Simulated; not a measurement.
# NiO2 monolayer: does it carry moments?

Aim: find out whether NiO2 monolayer keeps magnetic moments.

Program: an electronic-structure code. Level of theory: PBE with U = 5.4 eV on Ni d, ortho-atomic projectors; plane waves, U on orthogonalised atomic orbitals unless named otherwise, collinear spin, no spin–orbit coupling. Results are calculated unless marked as measured.

## Step 1: Starting point

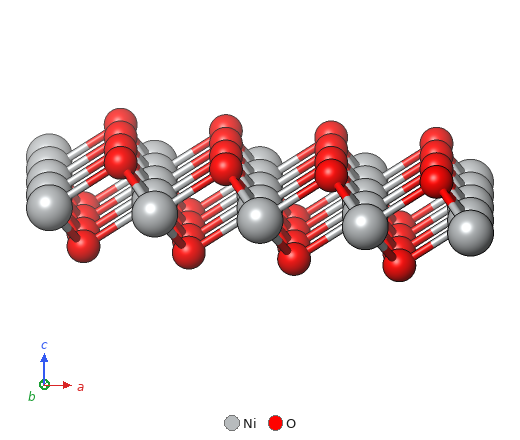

The starting structure, seen nearly edge on (nickel light grey, oxygen red). 4×4×1 cells are drawn. Some periodic images of atoms are drawn too.

The cell holds 3 atoms: 1 Ni and 2 O. Cell: a = 2.815 Å, b = 2.814 Å, c = 17.091 Å, α = 90.0°, β = 90.0°, γ = 120.0°. It derives from NiO2. one layer cut from the bulk crystal, unrelaxed, 15 A of vacuum. Vacuum lies along c.

## Step 2: Which atoms carry moments

One run in the crystal's own cell, under PBE with U = 5.4 eV on Ni d, ortho-atomic projectors, shows which elements keep a moment. Transition or f elements with 0.3 μB or more enter the spin model; moments induced on other atoms do not.

File input.yaml:

```yaml
crystal:
  lattice:
    - [2.814635362, -2.09e-07, 0.0]
    - [-1.406782362, 2.437236791, 0.0]
    - [0.0, 0.0, 17.090691]
  atoms:
    - { symbol: Ni, position: [0.0, 0.0, 0.5], spin: 2.0 }
    - { symbol: O, position: [0.676312, 0.338156, 0.561165] }
    - { symbol: O, position: [0.323688, 0.661844, 0.438835] }
magnetization:
  spin_polarized: true
kpoints:
  mp_grid: { grid: [10, 10, 1] }
hamiltonian:
  xc: pbe
  hubbard:
    sites: [{ species: Ni, l: d, u_eff: 5.4 }]
    projectors: ortho-atomic
scf:
  occupations: { method: fermi_dirac, width: 0.05 }
output:
  eigenvalues: true
```

Run with:

```bash
dft run input.yaml --threads 4 --pin off --max-ram 8192MiB --backend cpu --events-out ev --progress --plain --runs-dir out
```

Numbers of over 12 decimals in the logs are rounded to 6 here.

What it wrote:

```text
Engine: dft, aarch64-unknown-linux-gnu
Pseudopotentials: kind: paw
Pseudopotential: Ni, paw, valence charge 18, recommended cutoff 420 eV (normal), Ni.paw
Pseudopotential: O, paw, valence charge 6, recommended cutoff 420 eV (normal), O.paw
Functional definition: PBE
  parameter kappa = 0.804
  parameter beta = 0.066725
  exchange = pbe_x(kappa = kappa, mu = beta*pi^2/3)
  correlation = pbe_c(beta = beta)
Crystal: 3 atoms, lattice volume = 117.241 Å³
Basis set: ecut = 420 eV, 2313 PW (Γ)
Bands: 20, of which v1, the nominal top of the filled ones, is band 15 counted from 1 (14 counted from 0)
Symmetry: 4 space group operations
Space group: C2/m (ITA 12), of the structure as read, at distance tolerance 4.9e-5 Å
Magnetic group: BNS 12.58 (UNI 65), of the structure as read, at distance tolerance 4.9e-5 Å
k-points: 31 of 100
Non-local potential: Ni, projectors of the file, l = 0: 3, l = 1: 2, l = 2: 3, l = 3: 1
Non-local potential: O, projectors of the file, l = 0: 2, l = 1: 2, l = 2: 1
PAW form: soft (Blöchl's): semilocal exchange-correlation on the pseudo side does not see the compensation charge
PAW one-centre angular grid: Ni, 590 points (default); XC on 64 Gauss nodes
PAW one-centre angular grid: O, 110 points (default); XC on 64 Gauss nodes
Initial density: superposition of atomic densities (neutral atoms: chi_scale 0, normalization atom)
Starting moments: Σ|m| = 2 μB on 1 of 3 sites
Initial wavefunctions: pseudopotential atomic-orbital guess
Functional: x = pbe(κ = 0.804, μ = 0.219515), c = pbe(β = 0.066725)
SCF iter   1: F=—  HF=-6967.656076 eV  |F-HF|=—  |Δ(HF+E_count)|=         —  Δρ=7.56e-2 (↑4.63e-2 ↓7.56e-2)  dr2=1.27e1  dr2_m=1.11e0  M=2.744 μB ∫|m|=2.746 μB  β_m=1.00  ethr=3.10e-3  ⟨swp⟩=7.1  Hψ=6731  notcnv=0
preconditioner: auto → none  [metal: Δε(μ)=0.004 eV  Ē_g=13.418 eV  σ=0.050 eV  W_gap=0.02  n_scr=10 (ndim 8)  ℏωp=16.1 eV  f_vac=0.715  D(μ)=6.01/eV (n_scr^D=70)  sad-step TF]
SCF iter   2: F=—  HF=-6967.709488 eV  |F-HF|=—  |Δ(HF+E_count)|=   5.34e-2  Δρ=1.39e-1 (↑4.79e-2 ↓1.39e-1)  dr2=1.19e1  dr2_m=7.63e0  M=0.151 μB ∫|m|=1.056 μB  β_m=0.30  ethr=3.10e-3  ⟨swp⟩=3.1  Hψ=3313  notcnv=0  defer=31
SCF iter   3: F=—  HF=-6967.437765 eV  |F-HF|=—  |Δ(HF+E_count)|=   2.72e-1  Δρ=6.72e-2 (↑5.19e-2 ↓6.72e-2)  dr2=4.80e-1  dr2_m=3.51e0  M=0.067 μB ∫|m|=1.265 μB  β_m=0.30  ethr=3.10e-3  ⟨swp⟩=2.9  Hψ=2992  notcnv=0  defer=31
SCF iter   4: F=—  HF=-6968.056398 eV  |F-HF|=—  |Δ(HF+E_count)|=   6.19e-1  Δρ=4.76e-2 (↑4.76e-2 ↓4.15e-2)  dr2=1.51e-1  dr2_m=2.00e0  M=0.002 μB ∫|m|=1.244 μB  β_m=0.30  ethr=1.60e-3  ⟨swp⟩=2.4  Hψ=2094  notcnv=0  defer=31
[...]
SCF iter   9: F=—  HF=-6969.123975 eV  |F-HF|=—  |Δ(HF+E_count)|=   3.56e-1  Δρ=3.22e-2 (↑2.33e-2 ↓3.22e-2)  dr2=2.85e0  dr2_m=2.45e-2  M=0.000 μB ∫|m|=1.040 μB  β_m=0.30  ethr=1.01e-5  ⟨swp⟩=4.3  Hψ=4108  notcnv=0  defer=32  recentre
[...]
SCF 1 converged in 25 iterations: F = -6968.839178 eV  dr2 = 1.38e-10
[...]
Symmetry: 1 space group operations
k-points: 52 of 100 (time reversal used)
[...]
an SCF from ferromagnetic starting moments (2.00, 0.00, 0.00 Bohr magnetons, atom by atom) was given up at its iteration 27, 0.00 meV above the state that the run had reached, since its moments had collapsed: that state stands; the SCF set out from the atoms and, under a Hubbard term, can stand on another filling of the shells than the run's state, so that by this SCF it is not known whether that order lies lower
WARN: the starting moments were not kept: the SCF closed with an absolute magnetisation of 9.9e-5 μB, where they sum to 2 μB in size (1 site). That is at most 0.1 of that sum. Measured as dr2_m measures the in/out step, that magnetisation stands 8.3e-9 eV from none, at or under the dr2_threshold of 1.0e-7 eV: it is no larger than a step whose dr2_m would equal this threshold. The system may hold no moment; this SCF s [...]
SCF converged after 25 iterations
Magnetization: -0.0000 μB (15.0000 up, 15.0000 down)
Absolute magnetization: 0.0001 μB (∫|ρ↑−ρ↓|, with the PAW one-centre terms)
Spin contamination: 0.0000 ħ² per cell (⟨S²⟩ above its minimum at these occupations)
Per-site moments (μB) at R_I (Å): [(-4.6774398343765e-5, 0.792940), (2.174627705551837e-5, 0.792940), (2.174627705550833e-5, 0.792940)]
Free energy (F): -6968.839178 eV
Harris-Foulkes:  -6968.839178 eV  (|F-HF|=1.36e-10)
Internal energy: -6968.839178 eV  (E = F + TS)
E sigma→0 (E₀):  -6968.839178 eV
Fermi energy:    -3.962894 eV
--- Per-component energies (eV) ---
  E_band       = -846.208954
  E_kinetic    = 619.566721
  E_local      = -28542.709385  (includes V_loc(G=0)·N_el)
  E_nonlocal   = 724.949819
  E_hartree    = 13621.326113
  E_xc         = -229.404004
  E_vxc        = -293.660724  (∫ρ·V_xc dr)
  E_hubbard    = 2.698288  (on-site DFT+U / exact-exchange correction)
  E_vhub       = -17.076138  (the Hubbard potential's part of the band-sum identity)
  E_paw        = -1936.330883  (= ΣΔE_a)
  E_vpaw       = -579.936497  (= ΣTr[D̂ρ^β])
  E_aug_tail   = 0.004976  (compensation charges beyond the density's cutoff)
  E_ewald      = 8771.059178
  E_smearing   = -0.000000  (= −TS)
  E_closure    = 0.000000  (closes the sum)
  Σ components = -6968.839178   (vs F -6968.839178, Δ=0.00e0)
--- Band table (eV; the first three rows and the last of 62) ---
  k-point 0 ↑: bands = [... 11 lower, -5.6866, -5.3932, -4.9165, -4.8361, -2.2430, -2.0926, 3.0131, 3.8162, ... 1 higher]
  k-point 1 ↑: bands = [... 11 lower, -5.9381, -5.2247, -5.0021, -4.8544, -2.4549, -2.2358, 3.3821, 4.0620, ... 1 higher]
  k-point 2 ↑: bands = [... 11 lower, -6.4265, -5.2294, -4.9866, -4.9716, -2.9846, -2.3361, 4.3104, 4.7720, ... 1 higher]
  k-point 30 ↓: bands = [... 11 lower, -6.9196, -6.2928, -6.2023, -5.8236, -2.6558, -2.1895, 7.5555, 8.2878, ... 1 higher]
Occupation matrices written to <dir>
```

Run time: 23 s. Hardware: 4 threads of Arm Neoverse V1, shared host; peak memory 0.61 GiB.

No atom keeps a moment above 0.05 μB.

The run ends non-magnetic; no element reaches 0.3 μB.

## Step 3: Parallel start

The parallel start is run again with a narrower occupation width, which is kinder to small moments.

input.yaml: that of step 2 with these lines changed.

```diff
@@ -19,3 +19,3 @@
 scf:
-  occupations: { method: fermi_dirac, width: 0.05 }
+  occupations: { method: fermi_dirac, width: 0.04 }
 output:
```

What it wrote:

```text
[...]
Crystal: 3 atoms, lattice volume = 117.241 Å³
Basis set: ecut = 420 eV, 2313 PW (Γ)
Bands: 20, of which v1, the nominal top of the filled ones, is band 15 counted from 1 (14 counted from 0)
Symmetry: 4 space group operations
[...]
k-points: 31 of 100
[...]
Starting moments: Σ|m| = 2 μB on 1 of 3 sites
[...]
SCF iter   1: F=—  HF=-6967.647232 eV  |F-HF|=—  |Δ(HF+E_count)|=         —  Δρ=7.56e-2 (↑4.64e-2 ↓7.56e-2)  dr2=1.27e1  dr2_m=1.11e0  M=2.746 μB ∫|m|=2.748 μB  β_m=1.00  ethr=3.10e-3  ⟨swp⟩=7.3  Hψ=6780  notcnv=0
[...]
SCF iter  25: F=-6968.839178 eV  HF=-6968.839178 eV  |F-HF|=1.40e-10  |Δ(HF+E_count)|=  2.38e-10  Δρ=2.49e-7 (↑2.49e-7 ↓1.96e-7)  dr2=1.99e-10  dr2_m=1.73e-11  M=-0.000 μB ∫|m|=0.000 μB  ethr=9.10e-12  ⟨swp⟩=1.0  Hψ=3857  notcnv=0
SCF 1 converged in 25 iterations: F = -6968.839178 eV  dr2 = 1.99e-10
[...]
Symmetry: 1 space group operations
k-points: 52 of 100 (time reversal used)
[...]
SCF converged after 25 iterations
Magnetization: -0.0000 μB (15.0000 up, 15.0000 down)
Absolute magnetization: 0.0001 μB (∫|ρ↑−ρ↓|, with the PAW one-centre terms)
[...]
Per-site moments (μB) at R_I (Å): [(-6.99356700752385e-5, 0.792940), (3.2583067339976385e-5, 0.792940), (3.258306733996299e-5, 0.792940)]
Free energy (F): -6968.839178 eV
[...]
Internal energy: -6968.839178 eV  (E = F + TS)
E sigma→0 (E₀):  -6968.839178 eV
Fermi energy:    -3.964517 eV
[...]
--- Band table (eV; the first three rows and the last of 62) ---
  k-point 0 ↑: bands = [... 11 lower, -5.6866, -5.3932, -4.9165, -4.8361, -2.2430, -2.0926, 3.0131, 3.8162, ... 1 higher]
  k-point 1 ↑: bands = [... 11 lower, -5.9382, -5.2247, -5.0022, -4.8544, -2.4549, -2.2358, 3.3821, 4.0620, ... 1 higher]
  k-point 2 ↑: bands = [... 11 lower, -6.4265, -5.2294, -4.9866, -4.9716, -2.9846, -2.3361, 4.3104, 4.7720, ... 1 higher]
  k-point 30 ↓: bands = [... 11 lower, -6.9197, -6.2928, -6.2023, -5.8236, -2.6558, -2.1896, 7.5555, 8.2878, ... 1 higher]
Occupation matrices written to <dir>
```

It took 19 s on 4 threads; peak memory 0.61 GiB; 72 s of CPU time.

No atom keeps a moment above 0.05 μB.

The run ends non-magnetic.

## Step 4: Compensated q=(0,1/2,0) +− start

Some crystals lose a parallel moment but keep an opposed one, so this pattern is tried.

input.yaml, the sections that differ from step 3:

```yaml
crystal:
  lattice:
    - [2.814635362, -2.09e-07, 0.0]
    - [-2.813564724, 4.874473582, 0.0]
    - [0.0, 0.0, 17.090691]
  atoms:
    - { symbol: Ni, position: [0.0, 0.0, 0.5], spin: 2.0 }
    - { symbol: Ni, position: [0.0, 0.5, 0.5], spin: -2.0 }
    - { symbol: O, position: [0.676312, 0.169078, 0.561165] }
    - { symbol: O, position: [0.676312, 0.669078, 0.561165] }
    - { symbol: O, position: [0.323688, 0.330922, 0.438835] }
    - { symbol: O, position: [0.323688, 0.830922, 0.438835] }
kpoints:
  mp_grid: { grid: [10, 5, 1] }
output:
  eigenvalues: true
  write_density: true
  write_potential: true
  elf: true
  volumetric_format: npy
# magnetization, hamiltonian, scf: as in step 3
```

What it wrote:

```text
[...]
Crystal: 6 atoms, lattice volume = 234.482 Å³
Basis set: ecut = 420 eV, 4597 PW (Γ)
Bands: 39, of which v1, the nominal top of the filled ones, is band 30 counted from 1 (29 counted from 0)
Symmetry: 2 space group operations
[...]
k-points: 26 of 50
[...]
Starting moments: Σ|m| = 4 μB on 2 of 6 sites
[...]
k-point 1 ↑: bands = [... 26 lower, -5.6103, -5.2247, -5.0021, -4.8544, -2.7268, -2.4550, -2.3203, -2.2358, ... 5 higher]
  k-point 2 ↑: bands = [... 26 lower, -5.2294, -5.2050, -4.9865, -4.9716, -3.0168, -2.9847, -2.3563, -2.3361, ... 5 higher]
  k-point 25 ↓: bands = [... 26 lower, -6.0302, -6.0036, -5.3554, -5.3341, -2.8048, -2.7763, -2.6381, -2.5967, ... 5 higher]
Occupation matrices written to <dir>
[key lines of the parts left out:]
SCF converged after 25 iterations
Magnetization: 0.0000 μB (30.0000 up, 30.0000 down)
Free energy (F): -13937.678356 eV
Fermi energy:    -3.964500 eV
```

The job ended after 40 s (4 threads; peak memory 0.95 GiB; 2.6 min of CPU time).

No atom keeps a moment above 0.05 μB.

The run ends non-magnetic.

## Step 5: Compensated q=(1/2,0,0) +− start

Some crystals lose a parallel moment but keep an opposed one, so this pattern is tried.

This run holds the same structure in another cell (a 2.815 → 5.629 Å, b 5.628 → 2.814 Å).

input.yaml, the sections that differ from step 4:

```yaml
crystal:
  lattice:
    - [5.629270724, -4.18e-07, 0.0]
    - [-1.406782362, 2.437236791, 0.0]
    - [0.0, 0.0, 17.090691]
  atoms:
    - { symbol: Ni, position: [0.0, 0.0, 0.5], spin: 2.0 }
    - { symbol: Ni, position: [0.5, 0.0, 0.5], spin: -2.0 }
    - { symbol: O, position: [0.338156, 0.338156, 0.561165] }
    - { symbol: O, position: [0.838156, 0.338156, 0.561165] }
    - { symbol: O, position: [0.161844, 0.661844, 0.438835] }
    - { symbol: O, position: [0.661844, 0.661844, 0.438835] }
kpoints:
  mp_grid: { grid: [5, 10, 1] }
output:
  eigenvalues: true
# magnetization, hamiltonian, scf: as in step 4
```

What it wrote:

```text
[...]
Crystal: 6 atoms, lattice volume = 234.482 Å³
Basis set: ecut = 420 eV, 4597 PW (Γ)
Bands: 39, of which v1, the nominal top of the filled ones, is band 30 counted from 1 (29 counted from 0)
Symmetry: 4 space group operations
[...]
k-points: 18 of 50
[...]
Starting moments: Σ|m| = 4 μB on 2 of 6 sites
[...]
k-point 1 ↑: bands = [... 26 lower, -5.6261, -5.2247, -5.0021, -4.8544, -2.6911, -2.4550, -2.3579, -2.2358, ... 5 higher]
  k-point 2 ↑: bands = [... 26 lower, -5.3341, -5.2294, -4.9865, -4.9716, -2.9847, -2.8048, -2.5967, -2.3361, ... 5 higher]
  k-point 17 ↓: bands = [... 26 lower, -6.0000, -5.8109, -5.6245, -4.9884, -2.8698, -2.8464, -2.6813, -2.6121, ... 5 higher]
Occupation matrices written to <dir>
[key lines of the parts left out:]
SCF converged after 24 iterations
Magnetization: 0.0000 μB (30.0000 up, 30.0000 down)
Free energy (F): -13937.678356 eV
Fermi energy:    -3.964498 eV
```

The job ended after 37 s (4 threads; peak memory 0.85 GiB; 2.4 min of CPU time).

No atom keeps a moment above 0.05 μB.

The run ends non-magnetic.

## Step 6: Outcome

- start “parallel +”: non-magnetic
- start “compensated q=(0,1/2,0) +−”: non-magnetic
- start “compensated q=(1/2,0,0) +−”: non-magnetic

What this shows: NiO2 monolayer keeps no moment at this level from any start that finished.

[Logs and program files are shortened in this print: banners, set-up blocks, solver, clock and traceback lines can be left out without a mark of their own.]

[Logs are printed without paths, hosts, clocks, repeated set-up lines and the standing remarks that a program may print on its own settings, such as how far it seeks lower states.]

[Hosts, paths, dates, database ids (printed as entryN), source tags and the programs' standing remarks are cut or masked in the printed files.]

[Where a cell is said to come from a database of computed structures, the database is the Materials Project.]
